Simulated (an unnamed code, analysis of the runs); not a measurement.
# From contact to tunnelling in a linear Pt chain, part 3 of 4

Wanted: the passage from contact to tunnelling in a linear Pt chain.

unnamed code; DFT PBE, plane waves, PAW; relaxation of a chain's period (the session's first sound run).

So far, conductance of the junction (G₀): step 4 (the open system, stretch of the bond -0.2 Å, k-mesh 1×1×5) 3.93; step 5 (stretch of the bond 0.3 Å) 3.72.

### 6. Landauer integrals

This step: Landauer integrals over the computed T(E), interpolated linearly between its energies (analysis of the runs above).

Conductance and thermopower are moments of T(E) over the thermal window; sliding the window along E stands for a gate that leaves T(E) rigid.

This step gave:

```yaml
conductance_at_300_k_interpolated_from_t_e: 3.724 G₀
thermopower_at_300_k: -0.5440 μV/K
lorenz_number_over_l0: 0.9964
```

T(E) held rigid; rough near sharp steps of T(E). The conductance at 300 K by shift of the leads' level:

| shift of the leads' level (eV) | conductance at 300 K (G₀) |
| --- | --- |
| -1.50 | 2.67 |
| -1.25 | 3.12 |
| -1.00 | 3.67 |
| -0.75 | 4.45 |
| -0.50 | 4.16 |
| -0.25 | 3.60 |
| 0.00 | 3.72 |
| 0.25 | 3.47 |
| 0.50 | 2.73 |
| 0.75 | 2.29 |
| 1.00 | 1.01 |
| 1.25 | 0.995 |
| 1.50 | 0.996 |

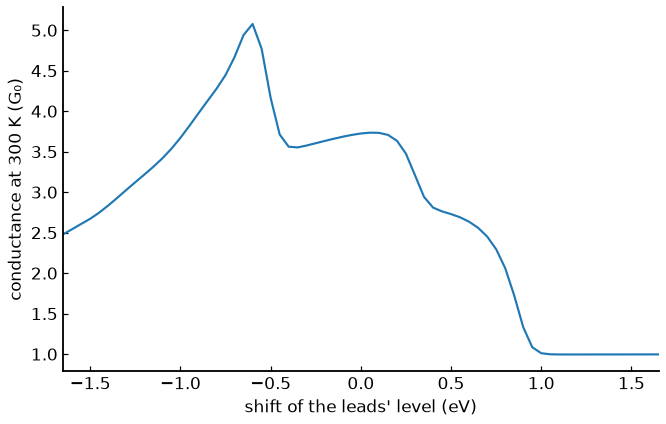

Conductance at 300 K, plotted against shift of the leads' level.

T(E) held rigid; rough near sharp steps of T(E). Table of thermopower at 300 K by shift of the leads' level:

| shift of the leads' level (eV) | thermopower at 300 K (μV/K) |
| --- | --- |
| -1.50 | -3.85 |
| -1.25 | -4.45 |
| -1.00 | -5.66 |
| -0.75 | -6.37 |
| -0.50 | 18.9 |
| -0.25 | -1.13 |
| 0.00 | -0.544 |
| 0.25 | 8.90 |
| 0.50 | 2.00 |
| 0.75 | 12.4 |
| 1.00 | 6.15 |
| 1.25 | -0.0121 |
| 1.50 | -0.0174 |

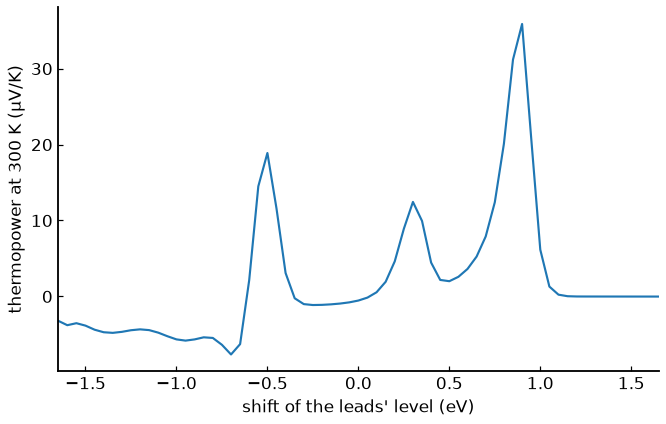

Thermopower at 300 K, plotted against shift of the leads' level.

The two levels move by half the bias each and T(E) is held rigid. The current from the zero-bias T(E) by bias:

| bias (V) | current from the zero-bias T(E) (μA) |
| --- | --- |
| 0.000 | 0 |
| 0.100 | 28.8 |
| 0.200 | 57.6 |
| 0.300 | 86.3 |
| 0.400 | 115 |
| 0.500 | 142 |
| 0.600 | 169 |
| 0.700 | 195 |
| 0.800 | 220 |
| 0.900 | 245 |
| 1.000 | 270 |
| 1.100 | 298 |
| 1.200 | 328 |
| 1.300 | 357 |
| 1.400 | 386 |
| 1.500 | 413 |
| 1.600 | 438 |
| 1.700 | 462 |
| 1.800 | 483 |
| 1.900 | 503 |
| 2.000 | 521 |

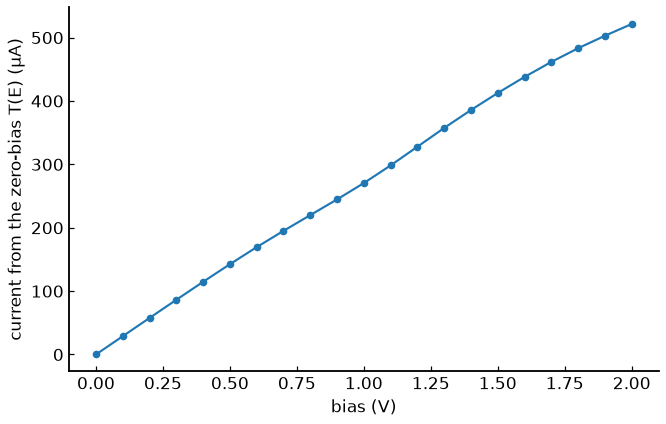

Current from the zero-bias T(E) against bias.

By hand, Mott's formula: S = −(π²k²T/3e) d ln T/dE, and π²k²T/3e = 7.33 μV/K × eV at 300 K. The computed T is 3.70 at -0.075 eV and 3.74 at +0.065 eV, so d ln T/dE ≈ 0.0845 per eV and S ≈ -0.620 μV/K, against -0.544 from the integrals.

The thermopower is -0.544 μV/K. The Lorenz ratio is 1.00, where the Wiedemann-Franz law gives 1. Moving the level by up to 0.1 eV either way gives -0.94 to 0.55 μV/K.

### 7. The open system, stretch of the bond 0.7 Å, k-mesh 1×1×5

This step: DFT PBE, plane waves, PAW; transmission of a junction in a chain (unnamed code).

The bond is now opened by 0.7 Å, the other bonds kept.

The cell differs from the one that the last finished run ended in (c 28.518 → 28.918 Å).

Contents of input.yaml:

```yaml
crystal:
  lattice:
    - [7.5, 0.0, 0.0]
    - [0.0, 7.5, 0.0]
    - [0.0, 0.0, 28.9181942054]
  atoms:
    - { symbol: Pt, position: [0.5, 0.5, 0.0] }
    - { symbol: Pt, position: [0.5, 0.5, 0.081316149] }
    - { symbol: Pt, position: [0.5, 0.5, 0.162632298] }
    - { symbol: Pt, position: [0.5, 0.5, 0.243948446] }
    - { symbol: Pt, position: [0.5, 0.5, 0.325264595] }
    - { symbol: Pt, position: [0.5, 0.5, 0.406580744] }
    - { symbol: Pt, position: [0.5, 0.5, 0.512103107] }
    - { symbol: Pt, position: [0.5, 0.5, 0.593419256] }
    - { symbol: Pt, position: [0.5, 0.5, 0.674735405] }
    - { symbol: Pt, position: [0.5, 0.5, 0.756051554] }
    - { symbol: Pt, position: [0.5, 0.5, 0.837367702] }
    - { symbol: Pt, position: [0.5, 0.5, 0.918683851] }
kpoints:
  mp_grid: { grid: [1, 1, 5] }
scf:
  occupations: { method: fermi_dirac, width: 0.05 }
hamiltonian:
  xc: pbe
output:
  transmission:
    e_range: [-2, 2]
    de: 0.035
    kmesh: [1, 1]
    reduced_basis: true
    leads: [[11, 0]]
  dos: { projected: true, e_range: [-4, 3] }
  write_potential: true
  write_density: true
  volumetric_format: npy
```

Command:

```sh
> dft run input.yaml --threads 4 --pin off --max-ram 8192MiB --backend cpu --events-out ev --progress --plain --runs-dir out
```

Numbers of over 12 decimals in the logs are rounded to 6 here.

Output:

```text
[...]
Crystal: 12 atoms, lattice volume = 1626.648 Å³
Basis set: ecut = 420 eV, 31785 PW (Γ)
Bands: 130, of which v1, the nominal top of the filled ones, is band 108 counted from 1 (107 counted from 0)
Symmetry: 16 space group operations
[...]
k-points: 3 of 5
[...]
basis      : 497 plane waves across, 36 finite elements along
  points     : 1, standing for a mesh of 1 x 1
[...]
filled         : 29.3 meV under the level at which it is neutral
    channels       : 4.000000e0 a spin
[...]
junction   : crystal 0 to crystal 0, -0.48 to 26.09 Å
    transmission   : 2.481619e0 a spin
[...]
conductance    : 3.4133e14 S/m² at 300 K (3.4136e14 on every other energy)
[...]
resistance     : 1.1148e-3 Ω µm² beyond half of each lead's own
[key lines of the parts left out:]
SCF converged after 11 iterations
Free energy (F): -150243.926453 eV
Fermi energy:    -2.883380 eV
```

The job ended after 31 s (4 threads of Intel Xeon Platinum 8488C (Sapphire Rapids), shared host; peak memory 3 GiB; 1.9 min of CPU time).

The conductance is 2.48 G₀, with 4 channels a spin open in the lead. The conductance is 0.67 times that of the last run that gave one. The lead's Hamiltonian steps by 8.1 meV, which the program lets pass, though it counts in the error estimate.

### 8. The open system, stretch of the bond 1.2 Å, k-mesh 1×1×5

The bond is now opened by 1.2 Å, the other bonds kept.

The cell differs from the one that the last finished run ended in (c 28.918 → 29.418 Å).

input.yaml, the sections that differ from step 7:

```yaml
crystal:
  lattice:
    - [7.5, 0.0, 0.0]
    - [0.0, 7.5, 0.0]
    - [0.0, 0.0, 29.4181942054]
  atoms:
    - { symbol: Pt, position: [0.5, 0.5, 0.0] }
    - { symbol: Pt, position: [0.5, 0.5, 0.079934076] }
    - { symbol: Pt, position: [0.5, 0.5, 0.159868153] }
    - { symbol: Pt, position: [0.5, 0.5, 0.239802229] }
    - { symbol: Pt, position: [0.5, 0.5, 0.319736306] }
    - { symbol: Pt, position: [0.5, 0.5, 0.399670382] }
    - { symbol: Pt, position: [0.5, 0.5, 0.520395541] }
    - { symbol: Pt, position: [0.5, 0.5, 0.600329618] }
    - { symbol: Pt, position: [0.5, 0.5, 0.680263694] }
    - { symbol: Pt, position: [0.5, 0.5, 0.760197771] }
    - { symbol: Pt, position: [0.5, 0.5, 0.840131847] }
    - { symbol: Pt, position: [0.5, 0.5, 0.920065924] }
# kpoints, scf, hamiltonian, output: as in step 7
```

Output:

```text
[...]
Crystal: 12 atoms, lattice volume = 1654.773 Å³
Basis set: ecut = 420 eV, 32451 PW (Γ)
Bands: 130, of which v1, the nominal top of the filled ones, is band 108 counted from 1 (107 counted from 0)
Symmetry: 16 space group operations
[...]
k-points: 3 of 5
[...]
basis      : 497 plane waves across, 37 finite elements along
  points     : 1, standing for a mesh of 1 x 1
[...]
filled         : 36.7 meV under the level at which it is neutral
    channels       : 4.000000e0 a spin
[...]
junction   : crystal 0 to crystal 0, -0.48 to 26.59 Å
    transmission   : 1.082902e0 a spin
[...]
conductance    : 1.4906e14 S/m² at 300 K (1.4909e14 on every other energy)
[...]
resistance     : 4.8936e-3 Ω µm² beyond half of each lead's own
[key lines of the parts left out:]
SCF converged after 13 iterations
Free energy (F): -150243.395778 eV
Fermi energy:    -2.909649 eV
```

Elapsed: 33 s, on 4 threads; peak memory 3 GiB.

Transmission, one spin against energy, zero at the Fermi level:

| energy (eV) | transmission, one spin |
| --- | --- |
| -2.000 | 0.213 |
| -1.790 | 0.270 |
| -1.615 | 0.323 |
| -1.405 | 0.411 |
| -1.195 | 0.481 |
| -0.985 | 0.517 |
| -0.810 | 0.565 |
| -0.600 | 0.668 |
| -0.390 | 0.820 |
| -0.215 | 0.948 |
| -0.005 | 1.08 |
| 0.100 | 1.11 |
| 0.205 | 1.07 |
| 0.415 | 0.969 |
| 0.590 | 0.863 |
| 0.800 | 0.746 |
| 1.010 | 0.705 |
| 1.185 | 0.716 |
| 1.395 | 0.733 |
| 1.605 | 0.754 |
| 1.815 | 0.776 |

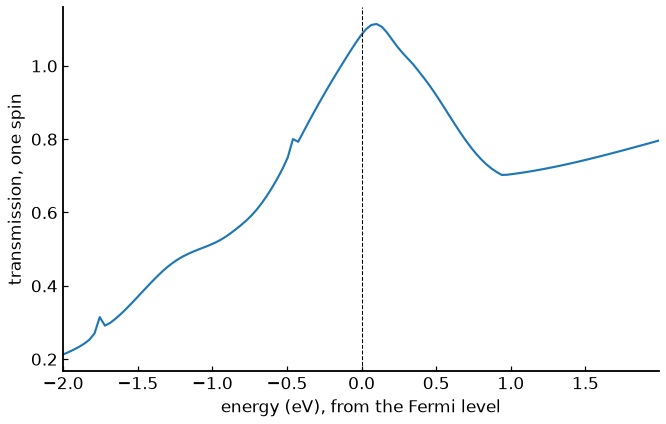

Transmission, one spin against energy.

The conductance is 1.08 G₀, with 4 channels a spin open in the lead. The conductance is 0.44 times that of the last run that gave one. The lead's Hamiltonian steps by 6.7 meV, which the program lets pass, though it counts in the error estimate.

### 9. Transmission between the leads, stretch of the bond 1.8 Å, k-mesh 1×1×4

The bond is now opened by 1.8 Å, the other bonds kept.

The cell differs from the one that the last finished run ended in (c 29.418 → 30.018 Å).

Contents of input.yaml:

```yaml
crystal:
  lattice:
    - [7.5, 0.0, 0.0]
    - [0.0, 7.5, 0.0]
    - [0.0, 0.0, 30.0181942054]
  atoms:
    - { symbol: Pt, position: [0.5, 0.5, 0.0] }
    - { symbol: Pt, position: [0.5, 0.5, 0.078336364] }
    - { symbol: Pt, position: [0.5, 0.5, 0.156672728] }
    - { symbol: Pt, position: [0.5, 0.5, 0.235009092] }
    - { symbol: Pt, position: [0.5, 0.5, 0.313345455] }
    - { symbol: Pt, position: [0.5, 0.5, 0.391681819] }
    - { symbol: Pt, position: [0.5, 0.5, 0.529981817] }
    - { symbol: Pt, position: [0.5, 0.5, 0.608318181] }
    - { symbol: Pt, position: [0.5, 0.5, 0.686654545] }
    - { symbol: Pt, position: [0.5, 0.5, 0.764990908] }
    - { symbol: Pt, position: [0.5, 0.5, 0.843327272] }
    - { symbol: Pt, position: [0.5, 0.5, 0.921663636] }
kpoints:
  mp_grid: { grid: [1, 1, 4] }
scf:
  occupations: { method: fermi_dirac, width: 0.05 }
hamiltonian:
  xc: pbe
output:
  transmission:
    e_range: [-2, 2]
    de: 0.035
    kmesh: [1, 1]
    reduced_basis: true
    leads: [[11, 0]]
  dos: { projected: true, e_range: [-4, 3] }
  write_potential: true
  write_density: true
  volumetric_format: npy
  elf: true
```

Output:

```text
[...]
Crystal: 12 atoms, lattice volume = 1688.523 Å³
Basis set: ecut = 420 eV, 33013 PW (Γ)
Bands: 130, of which v1, the nominal top of the filled ones, is band 108 counted from 1 (107 counted from 0)
Symmetry: 16 space group operations
[...]
k-points: 3 of 4
[...]
points     : 1, standing for a mesh of 1 x 1
[...]
filled         : 38.2 meV under the level at which it is neutral
    channels       : 4.000000e0 a spin
[...]
junction   : crystal 0 to crystal 0, -0.48 to 27.19 Å
    transmission   : 3.550467e-1 a spin
[...]
conductance    : 4.9026e13 S/m² at 300 K (4.9042e13 on every other energy)
[...]
resistance     : 1.8582e-2 Ω µm² beyond half of each lead's own
[key lines of the parts left out:]
SCF converged after 15 iterations
Free energy (F): -150243.160982 eV
Fermi energy:    -2.939510 eV
```

Elapsed: 35 s, on 4 threads; peak memory 3.1 GiB; 2.1 min of CPU time.

The conductance is 0.356 G₀, with 4 channels a spin open in the lead. The conductance is 0.33 times that of the last run that gave one. The lead's Hamiltonian steps by 16.7 meV, which the program lets pass, though it counts in the error estimate.

### 10. Landauer integrals

This step: Landauer integrals over the computed T(E), interpolated linearly between its energies (analysis of the runs above).

This step gave:

```
conductance at 300 K, interpolated from T(E) : 0.3559 G₀
thermopower at 300 K                         : -3.729 μV/K
Lorenz number over L0                        : 0.9971
```

T(E) held rigid; rough near sharp steps of T(E). Conductance at 300 K against shift of the leads' level:

| shift of the leads' level (eV) | conductance at 300 K (G₀) |
| --- | --- |
| -1.6 | 0.0664 |
| -1.4 | 0.0936 |
| -1.2 | 0.120 |
| -1.0 | 0.130 |
| -0.8 | 0.143 |
| -0.6 | 0.183 |
| -0.4 | 0.250 |
| -0.2 | 0.314 |
| 0.0 | 0.356 |
| 0.2 | 0.383 |
| 0.4 | 0.369 |
| 0.6 | 0.349 |
| 0.8 | 0.337 |
| 1.0 | 0.342 |
| 1.2 | 0.360 |
| 1.4 | 0.384 |
| 1.6 | 0.412 |

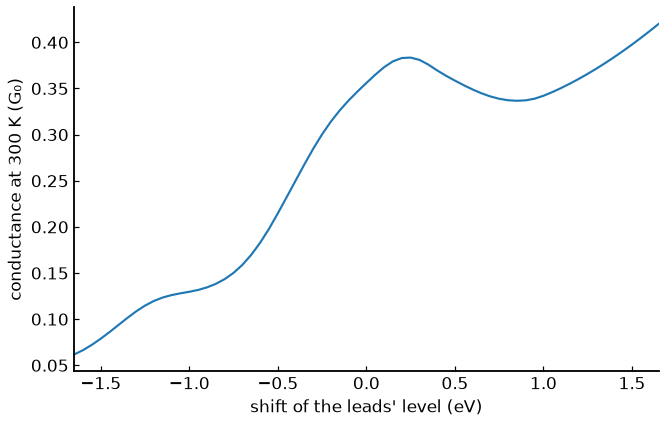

Conductance at 300 K, plotted against shift of the leads' level.

T(E) held rigid; rough near sharp steps of T(E). Table of thermopower at 300 K by shift of the leads' level:

| shift of the leads' level (eV) | thermopower at 300 K (μV/K) |
| --- | --- |
| -1.50 | -12.9 |
| -1.25 | -7.21 |
| -1.00 | -2.08 |
| -0.75 | -7.55 |
| -0.50 | -11.8 |
| -0.25 | -7.19 |
| 0.00 | -3.73 |
| 0.25 | 0.383 |
| 0.50 | 2.09 |
| 0.75 | 0.893 |
| 1.00 | -1.53 |
| 1.25 | -2.24 |
| 1.50 | -2.60 |

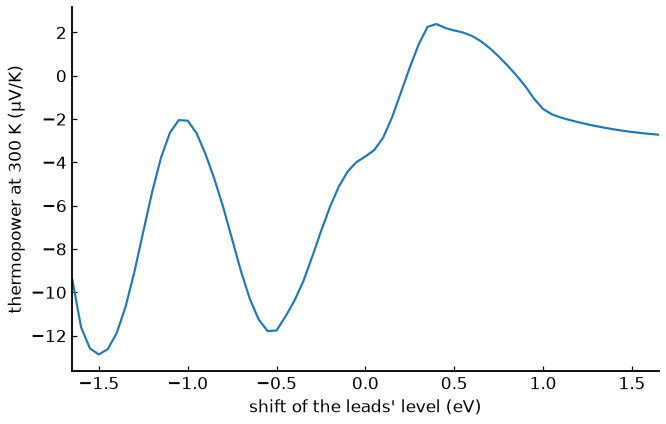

Thermopower at 300 K against shift of the leads' level.

The two levels move by half the bias each and T(E) is held rigid. Table of current from the zero-bias T(E) by bias:

| bias (V) | current from the zero-bias T(E) (μA) |
| --- | --- |
| 0.000 | 0 |
| 0.100 | 2.76 |
| 0.200 | 5.51 |
| 0.300 | 8.25 |
| 0.400 | 11.0 |
| 0.500 | 13.6 |
| 0.600 | 16.3 |
| 0.700 | 18.8 |
| 0.800 | 21.2 |
| 0.900 | 23.6 |
| 1.000 | 25.9 |
| 1.100 | 28.0 |
| 1.200 | 30.1 |
| 1.300 | 32.2 |
| 1.400 | 34.1 |
| 1.500 | 36.0 |
| 1.600 | 37.9 |
| 1.700 | 39.8 |
| 1.800 | 41.6 |
| 1.900 | 43.4 |
| 2.000 | 45.3 |

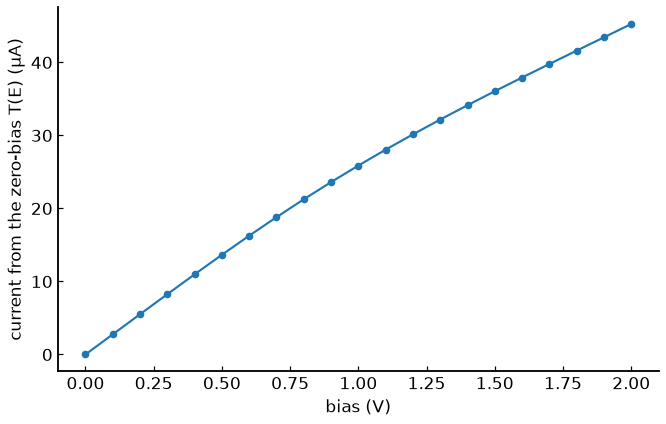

Current from the zero-bias T(E) against bias.

The thermopower is -3.73 μV/K. The Lorenz ratio is 1.00, where the Wiedemann-Franz law gives 1. Moving the level by up to 0.1 eV either way gives -4.4 to -2.9 μV/K.

### 11. Transmission between the leads, stretch of the bond 2.5 Å, k-mesh 1×1×4

This step: DFT PBE, plane waves, PAW; transmission of a junction in a chain (unnamed code).

The bond is now opened by 2.5 Å, the other bonds kept.

The cell differs from the one that the last finished run ended in (c 30.018 → 30.718 Å).

Contents of input.yaml:

```yaml
crystal:
  lattice:
    - [7.5, 0.0, 0.0]
    - [0.0, 7.5, 0.0]
    - [0.0, 0.0, 30.7181942054]
  atoms:
    - { symbol: Pt, position: [0.5, 0.5, 0.0] }
    - { symbol: Pt, position: [0.5, 0.5, 0.076551251] }
    - { symbol: Pt, position: [0.5, 0.5, 0.153102501] }
    - { symbol: Pt, position: [0.5, 0.5, 0.229653752] }
    - { symbol: Pt, position: [0.5, 0.5, 0.306205003] }
    - { symbol: Pt, position: [0.5, 0.5, 0.382756253] }
    - { symbol: Pt, position: [0.5, 0.5, 0.540692496] }
    - { symbol: Pt, position: [0.5, 0.5, 0.617243747] }
    - { symbol: Pt, position: [0.5, 0.5, 0.693794997] }
    - { symbol: Pt, position: [0.5, 0.5, 0.770346248] }
    - { symbol: Pt, position: [0.5, 0.5, 0.846897499] }
    - { symbol: Pt, position: [0.5, 0.5, 0.923448749] }
kpoints:
  mp_grid: { grid: [1, 1, 4] }
scf:
  occupations: { method: fermi_dirac, width: 0.05 }
hamiltonian:
  xc: pbe
output:
  transmission:
    e_range: [-2, 2]
    de: 0.035
    kmesh: [1, 1]
    reduced_basis: true
    leads: [[11, 0]]
  dos: { projected: true, e_range: [-4, 3] }
  write_potential: true
  write_density: true
  volumetric_format: npy
```

Output:

```text
[...]
Crystal: 12 atoms, lattice volume = 1727.898 Å³
Basis set: ecut = 420 eV, 33815 PW (Γ)
Bands: 130, of which v1, the nominal top of the filled ones, is band 108 counted from 1 (107 counted from 0)
Symmetry: 16 space group operations
[...]
k-points: 3 of 4
[...]
points     : 1, standing for a mesh of 1 x 1
[...]
filled         : 38.5 meV under the level at which it is neutral
    channels       : 4.000000e0 a spin
[...]
junction   : crystal 0 to crystal 0, -0.48 to 27.89 Å
    transmission   : 8.083034e-2 a spin
[...]
conductance    : 1.1199e13 S/m² at 300 K (1.1206e13 on every other energy)
[...]
resistance     : 8.7480e-2 Ω µm² beyond half of each lead's own
[key lines of the parts left out:]
SCF converged after 15 iterations
Free energy (F): -150243.095802 eV
Fermi energy:    -2.981091 eV
```

The job ended after 40 s (4 threads; peak memory 3.1 GiB; 2.5 min of CPU time).

Table of transmission, one spin by energy, zero at the Fermi level:

| energy (eV) | transmission, one spin |
| --- | --- |
| -2.0000 | 0.00452 |
| -1.7550 | 0.00894 |
| -1.5100 | 0.0112 |
| -1.2650 | 0.0186 |
| -0.9850 | 0.0227 |
| -0.7400 | 0.0273 |
| -0.4950 | 0.0427 |
| -0.2500 | 0.0653 |
| -0.0050 | 0.0808 |
| 0.2400 | 0.0950 |
| 0.4850 | 0.0913 |
| 0.7650 | 0.0931 |
| 1.0100 | 0.101 |
| 1.2550 | 0.114 |
| 1.5000 | 0.132 |
| 1.7450 | 0.155 |

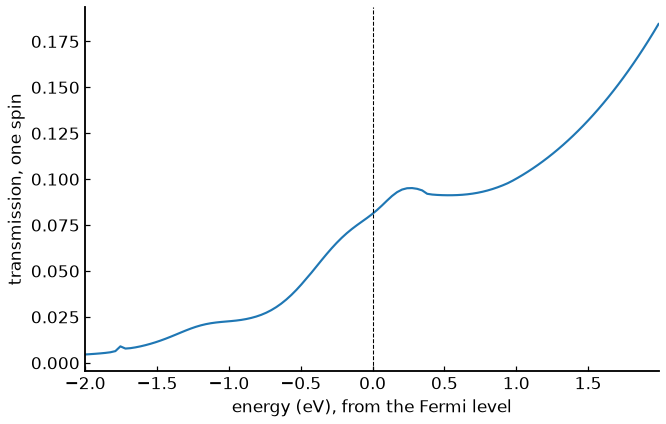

Transmission, one spin, plotted against energy.

The conductance is 0.0813 G₀, with 4 channels a spin open in the lead. The conductance is 0.23 times that of the last run that gave one. The lead's Hamiltonian steps by 21.2 meV, which the program lets pass, though it counts in the error estimate.

[end of part 3 of 4]

[Logs are printed without paths, hosts, clocks, repeated set-up lines and the standing remarks that a program may print on its own settings, such as how far it seeks lower states.]

[Hosts, paths, dates, database ids (printed as entryN), source tags and the programs' standing remarks are cut or masked in the printed files.]
